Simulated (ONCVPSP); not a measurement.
# An ONCV potential for tungsten, from input to tests

Task: generate the file, and judge it by its errors in other configurations, its logarithmic derivatives, its ghosts and its cutoff.

Method: ONCVPSP 4.0.1.1 (patched build), PBE, scalar-relativistic.

### Step 1. Settings

The settings as typed:

```json
{
  "element": "tungsten (W, Z = 74)",
  "type": "optimised norm-conserving Vanderbilt (ONCV)",
  "frozen core": "[Xe] 4f14",
  "valence charge": "6",
  "reference configuration": "5d4 6s2",
  "partial waves": "6s: rc 2.90 bohr, ncon 4, nbas 7, qcut 1.7 1/bohr, 1 projector; p scattering state at 0.14 Ha: rc 2.70 bohr, ncon 4, nbas 7, qcut 3.3 1/bohr, 1 projector; 5d: rc 2.70 bohr, ncon 3, nbas 8, qcut 5.5 1/bohr, local",
  "local potential": "the d channel",
  "core correction": "Teter function fitted to the true core (icmod 2), fcfact 0.5"
}
```

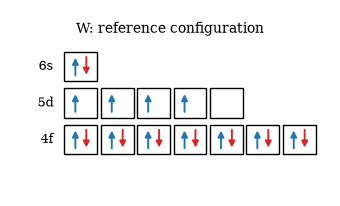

The outer shells as boxes. The arrows follow Hund's rule for the drawing; the calculation itself is spin-unpolarised.

An earlier all-electron run gives the scale for the radii.

All-electron outer shells of the reference configuration (PBE, scalar-relativistic, ld1.x):

| shell | level (eV) | outermost node (bohr) | outermost maximum (bohr) |
| --- | --- | --- | --- |
| 4f | -33.21 | – | 0.43 |
| 6s | -5.71 | 1.28 | 2.67 |
| 5d | -4.48 | 0.63 | 1.49 |
| 6p | -1.36 | 1.54 | 3.75 |

### Step 2. The generation run

W.dat reads:

```
# ATOM AND REFERENCE CONFIGURATION
# atsym  z   nc   nv     iexc    psfile
  W 74.00   12    2        4      upf
#
#   n    l    f
    1    0    2.00
    2    0    2.00
    2    1    6.00
    3    0    2.00
    3    1    6.00
    3    2   10.00
    4    0    2.00
    4    1    6.00
    4    2   10.00
    4    3   14.00
    5    0    2.00
    5    1    6.00
    5    2    4.00
    6    0    2.00
#
# PSEUDOPOTENTIAL AND OPTIMIZATION
# lmax
    2
#
#   l,   rc,      ep,       ncon, nbas, qcut
    0    2.90    0.00    4    7    1.70
    1    2.70    0.14    4    7    3.30
    2    2.70    0.00    3    8    5.50
#
# LOCAL POTENTIAL
# lloc, lpopt,  rc(5),   dvloc0
    2    5    2.70    0.00
#
# VANDERBILT-KLEINMAN-BYLANDER PROJECTORs
# l, nproj, debl
    0    1    1.60
    1    1    0.90
    2    0    1.40
#
# MODEL CORE CHARGE
# icmod, fcfact, rcfact
    2    0.50    0.75
#
# LOG DERIVATIVE ANALYSIS
# epsh1, epsh2, depsh
   -2.00    5.00    0.02
#
# OUTPUT GRID
# rlmax, drl
    6.00    0.01
#
# TEST CONFIGURATIONS
# ncnf
    4
# nvcnf
#   n    l    f
    2
    5    2    4.00
    6    0    1.00
#
    2
    5    2    4.00
    6    0    0.00
#
    2
    5    2    3.00
    6    0    0.00
#
    2
    5    2    3.00
    6    0    2.00
#
```

Launch:

```
oncvpsp.x < W.dat > W.out
```

The output, W.out (without the consistency checks and plot data):

```text
ONCVPSP  (Optimized Norm-Conservinng Vanderbilt PSeudopotential)
scalar-relativistic version 4.0.1.1, modified

#   n    l    f        energy (Ha)
    1    0    2.00    -2.5540165E+03
    2    0    2.00    -4.4081250E+02
    2    1    6.00    -3.8546869E+02
    3    0    2.00    -1.0152223E+02
    3    1    6.00    -8.5135760E+01
    3    2   10.00    -6.6302367E+01
    4    0    2.00    -2.0944040E+01
    4    1    6.00    -1.5570103E+01
    4    2   10.00    -8.7621447E+00
    4    3   14.00    -1.2203271E+00
    5    0    2.00    -2.9058909E+00
    5    1    6.00    -1.5876493E+00
    5    2    4.00    -1.6464925E-01
    6    0    2.00    -2.0995059E-01

Reference configufation results
  iterations    36
  all-electron total energy (Ha)   -1.61425134D+04

Begin loop to  construct optimized pseudo wave functions
and semi-local pseudopoentials for all angular momenta

Calculating optimized projector #   1

 for l=   0

    Fraction of norm inside rc  0.461932
    Optimizing pswf for qcut=   1.70 a_B^-1,  ecut=   1.44 Ha
    Residual kinetic energy error=  1.57D-02 Ha

    Energy error per electron        Cutoff
         Ha          eV             Ha
         0.01000     0.27211        1.76
         0.00100     0.02721       10.81
         0.00010     0.00272       13.97
         0.00001     0.00027       17.79

WARNING wellstate: moderately localized bound state found for n= 6 l=  1
WARNING scattering state with energy  0.05000000
WARNING will be used for the first projector

   Wellstate for l =  1  n =  6
     eigenvalue =   0.0500
     asymptotic potential =   0.5500
     half-point radius =  4.9645

Calculating optimized projector #   1

 for l=   1

    Fraction of norm inside rc  0.253551
    Optimizing pswf for qcut=   3.30 a_B^-1,  ecut=   5.46 Ha
    Residual kinetic energy error=  3.67D-04 Ha

    Energy error per electron        Cutoff
         Ha          eV             Ha
         0.01000     0.27211        1.12
         0.00100     0.02721        2.78
         0.00010     0.00272       16.38
         0.00001     0.00027       21.04

Calculating optimized projector #   1

 for l=   2

    Fraction of norm inside rc  0.792808
    Optimizing pswf for qcut=   5.49 a_B^-1,  ecut=  15.10 Ha
    Residual kinetic energy error=  6.69D-07 Ha

    Energy error per electron        Cutoff
         Ha          eV             Ha
         0.01000     0.27211        8.31
         0.00100     0.02721       10.45
         0.00010     0.00272       12.22
         0.00001     0.00027       13.54

Construct Vanderbilt / Kleinmman-Bylander projectors

Model core correction analysis
  based on d2Exc/dn_idn_j

d2excae - all-electron derivatives

   -1.789952D-02   -1.296839D-02
   -1.296653D-02   -2.405101D-02

d2excps - pseudofunction derivatives with no core correction

   -3.237793D-02   -1.581304D-02
   -1.581103D-02   -2.462823D-02

rms 2nd derivative error    7.518989E-03

amplitude prefactor, scale prefactor
   12.3710    1.1478

d2excps - pseudofunction derivatives with core correction

   -2.028743D-02   -1.385108D-02
   -1.384943D-02   -2.404906D-02

rms 2nd derivative error    1.347289E-03

Pseudoatom total energy   -7.465711

Diagnostic tests using Vanderbilt-Kleinman-Bylander pseudopotentials
  1 or more projectors used as specified by nproj input data

   l    rcore       rmatch      e in        delta e   norm test  slope test

   0   2.9158049   3.0043351  -0.2099506  -0.0000005   0.9999997   1.0000062

   1   2.7138304   2.7962281   0.0500000   0.0000167   0.9999685   0.9999685

   2   2.7138304   2.7962281  -0.1646492  -0.0000030   0.9999918   0.9999870

 Testing for bound ghosts
   n   l    E NL Schr. Eq   E Basis Diag.   E Cutoff

       0                       -0.955957     14.75  WARNING - GHOST(-)
   1   0       -0.209951       -0.209098     14.75

       1                       -0.034094     20.62  WARNING - GHOST(-)

 Testing for highly-localized positive-energy ghosts
       l    <radius>/rc     E Basis Diag.   E Cutoff

       1        0.635991        0.223664     20.62  WARNING - GHOST(+)

Test configuration 0

   n   l     f        eae           eps        diff
   1   0  2.0000-2554.01648257
   2   0  2.0000 -440.81249975
   2   1  6.0000 -385.46869021
   3   0  2.0000 -101.52222840
   3   1  6.0000  -85.13576036
   3   2 10.0000  -66.30236720
   4   0  2.0000  -20.94403960
   4   1  6.0000  -15.57010256
   4   2 10.0000   -8.76214472
   4   3 14.0000   -1.22032709
   5   0  2.0000   -2.90589091
   5   1  6.0000   -1.58764932
   5   2  4.0000   -0.16464925   -0.16465223   -2.99D-06
   6   0  2.0000   -0.20995059   -0.20995111   -5.26D-07

    Total energies and differences
      AE_ref= -1.61425134D+04  AE_tst= -1.61425134D+04  dif=  0.00D+00
      PS_ref= -7.46571078D+00  PS_tst= -7.46571078D+00  dif=  1.78D-15
      PSP excitation error= -1.78D-15

Test configuration 1

   n   l     f        eae           eps        diff
   1   0  2.0000-2554.29339267
   2   0  2.0000 -441.08744223
   2   1  6.0000 -385.74369191
   3   0  2.0000 -101.79738334
   3   1  6.0000  -85.41091876
   3   2 10.0000  -66.57739252
   4   0  2.0000  -21.21929772
   4   1  6.0000  -15.84531711
   4   2 10.0000   -9.03722917
   4   3 14.0000   -1.49534176
   5   0  2.0000   -3.18114191
   5   1  6.0000   -1.86379527
   5   2  4.0000   -0.43098130   -0.43179494   -8.14D-04
   6   0  1.0000   -0.44766545   -0.44777121   -1.06D-04

    Total energies and differences
      AE_ref= -1.61425134D+04  AE_tst= -1.61421869D+04  dif=  3.26D-01
      PS_ref= -7.46571078D+00  PS_tst= -7.13911357D+00  dif=  3.27D-01
      PSP excitation error= -1.35D-04

Test configuration 2

   n   l     f        eae           eps        diff
   1   0  2.0000-2554.61257383
   2   0  2.0000 -441.40399517
   2   1  6.0000 -386.06033646
   3   0  2.0000 -102.11383988
   3   1  6.0000  -85.72738216
   3   2 10.0000  -66.89373317
   4   0  2.0000  -21.53583630
   4   1  6.0000  -16.16181158
   4   2 10.0000   -9.35356450
   4   3 14.0000   -1.81143461
   5   0  2.0000   -3.49679521
   5   1  6.0000   -2.17922323
   5   2  4.0000   -0.73062511   -0.73393896   -3.31D-03

    Total energies and differences
      AE_ref= -1.61425134D+04  AE_tst= -1.61416107D+04  dif=  9.03D-01
      PS_ref= -7.46571078D+00  PS_tst= -6.56207501D+00  dif=  9.04D-01
      PSP excitation error= -9.50D-04

Test configuration 3

   n   l     f        eae           eps        diff
   1   0  2.0000-2555.09139038
   2   0  2.0000 -441.88462466
   2   1  6.0000 -386.54100199
   3   0  2.0000 -102.59157382
   3   1  6.0000  -86.20512918
   3   2 10.0000  -67.37199265
   4   0  2.0000  -22.01305344
   4   1  6.0000  -16.63916079
   4   2 10.0000   -9.83111873
   4   3 14.0000   -2.28795387
   5   0  2.0000   -3.96754052
   5   1  6.0000   -2.63955155
   5   2  3.0000   -1.14320517   -1.15388623   -1.07D-02

    Total energies and differences
      AE_ref= -1.61425134D+04  AE_tst= -1.61406779D+04  dif=  1.84D+00
      PS_ref= -7.46571078D+00  PS_tst= -5.62232798D+00  dif=  1.84D+00
      PSP excitation error= -7.92D-03

Test configuration 4

   n   l     f        eae           eps        diff
   1   0  2.0000-2554.39289781
   2   0  2.0000 -441.19140350
   2   1  6.0000 -385.84755109
   3   0  2.0000 -101.89968042
   3   1  6.0000  -85.51321504
   3   2 10.0000  -66.68016248
   4   0  2.0000  -21.32131674
   4   1  6.0000  -15.94749708
   4   2 10.0000   -9.13976645
   4   3 14.0000   -1.59755325
   5   0  2.0000   -3.28045078
   5   1  6.0000   -1.95584167
   5   2  3.0000   -0.49588747   -0.49933114   -3.44D-03
   6   0  2.0000   -0.48273098   -0.48385400   -1.12D-03

    Total energies and differences
      AE_ref= -1.61425134D+04  AE_tst= -1.61421889D+04  dif=  3.25D-01
      PS_ref= -7.46571078D+00  PS_tst= -7.13977264D+00  dif=  3.26D-01
      PSP excitation error= -1.43D-03
```

Wall time 4.8 s (1 thread of Neoverse-N1, shared host).

The projector energies used in the p channel were 0.050 Ha; the program set a typed value aside.

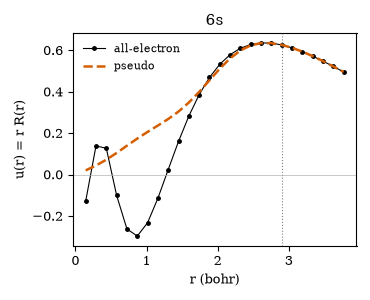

All-electron and pseudo partial waves (6s), with the matching radii dotted. The curves join 26 sampled radii, too few to resolve the innermost nodes.

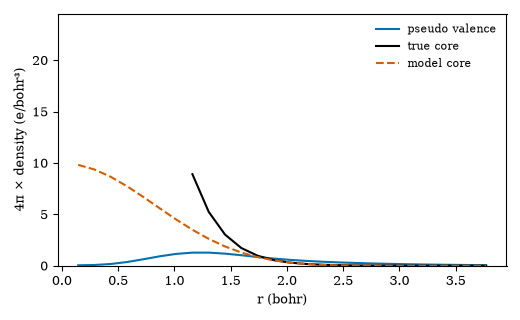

Valence density, true core and model core. The true core is left out near the nucleus, where the program caps it.

### Step 3. Transferability, from the output's test configurations

The tests as a table, with energies relative to 5d4 6s2.

| valence configuration | charge | ΔE all-electron (eV) | error AE − PS (meV) |
| --- | --- | --- | --- |
| 5d4 6s1 | +1 | 8.883 | -3.7 |
| 5d4 6s0 | +2 | 24.563 | -26 |
| 5d3 6s0 | +3 | 49.945 | -216 |
| 5d3 6s2 | +1 | 8.830 | -39 |

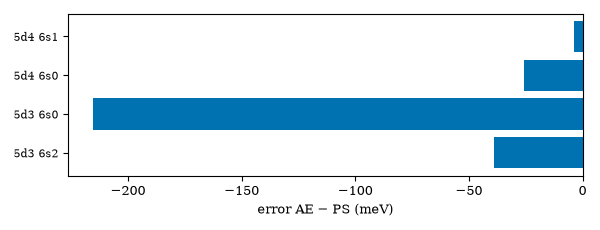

Error of the potential in each test configuration.

### Step 4. Does it scatter like the atom?

Taken from the files of the generation run. The phase is arctan(r·R′/R) of the radial function R, unwrapped, with energies in Ha. A pole is an energy at which the radial function vanishes at the test radius. The pseudo phase is shifted by a multiple of π to meet the all-electron one at the reference energy. Levels narrower than the energy grid can be missing from the poles. The last column is the largest difference on the grid between −0.5 and +0.5 Ha.

| channel | radius (bohr) | reference (Ha) | poles AE | poles PS | window around the reference with phases within 0.05 rad (Ha) | largest difference near zero (rad) |
| --- | --- | --- | --- | --- | --- | --- |
| s | 2.95 | -0.21 | 0.58, 4.15 | -0.95, 0.58, 2.95 | -0.8 to 1.4 | 0.003 |
| p | 2.75 | 0.05 | -1.56, 1.64 | 0.23, 1.73 | -1.0 to 0.2 | 3.015 |
| d | 2.75 | -0.16 | 0.09, 2.97 | 0.10, 3.14 | below 0.5 | 0.028 |

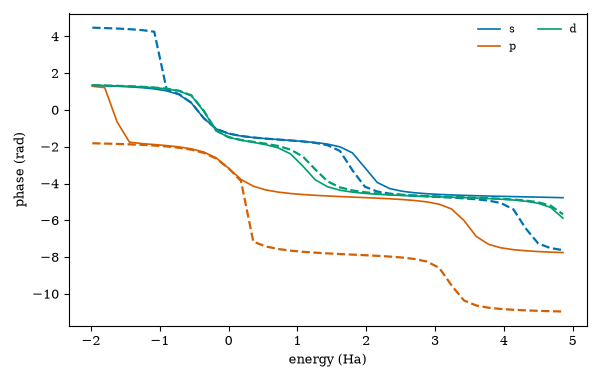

All-electron (solid) and pseudo (dashed) phases against energy.

### Step 5. Convergence and ghost test

From the same output: the cutoffs (Ha) at which the residual kinetic energy of the hardest occupied pseudo-wave falls to 1 and 0.1 mHa per electron are 11 Ha and 14 Ha.

The program's own ghost test: GHOST(-) flagged for s at -26.0 eV (a further GHOST(-) flag falls on a real empty level of the atom); GHOST(+) flagged for p at 6.1 eV.

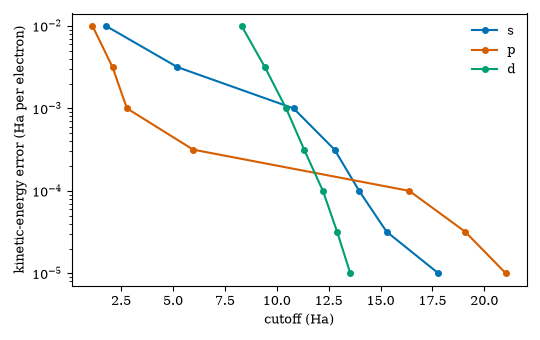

Convergence profile of the first projector's wave in each channel.

### Step 6. Results

| quantity | value |
| --- | --- |
| cutoffs for 1 and 0.1 mHa per electron, occupied waves | 11 Ha and 14 Ha |
| bound ghosts | s at -26.01 eV |
| GHOST(+) flags | p at 6 eV |
| largest test error (AE − PS) | -216 meV, for 5d3 6s0 |
| largest phase difference near zero energy, channels read | 3.015 rad |
| rms error of d²Exc/dn², without and with the model core | 7.52 and 1.35 mHa |
| projector energies reset by the program | p: 0.050 Ha |

In words: It has a bound ghost (s), a state that the atom doesn't have, and that rules the file out. By total energies transferability is poor: the largest error is 216 meV on 49.9 eV, for 5d3 6s0. That test lies far up in energy; among those under 40 eV, nearer to bonding, the largest error is 39 meV. By its cutoff, 11 Ha for the looser tolerance, it is soft on the atom at that tolerance. Near zero energy the largest phase difference among the channels read is 3.01 rad, in the p channel. A step near π is an extra or missing state, not a misfit of shape. The pseudo curves have poles with no partner nearby in the atom's: s at -0.95 Ha, p at 0.23 Ha. At positive energy that is a spurious or a displaced resonance. The program also flags highly localised states, GHOST(+) (p).
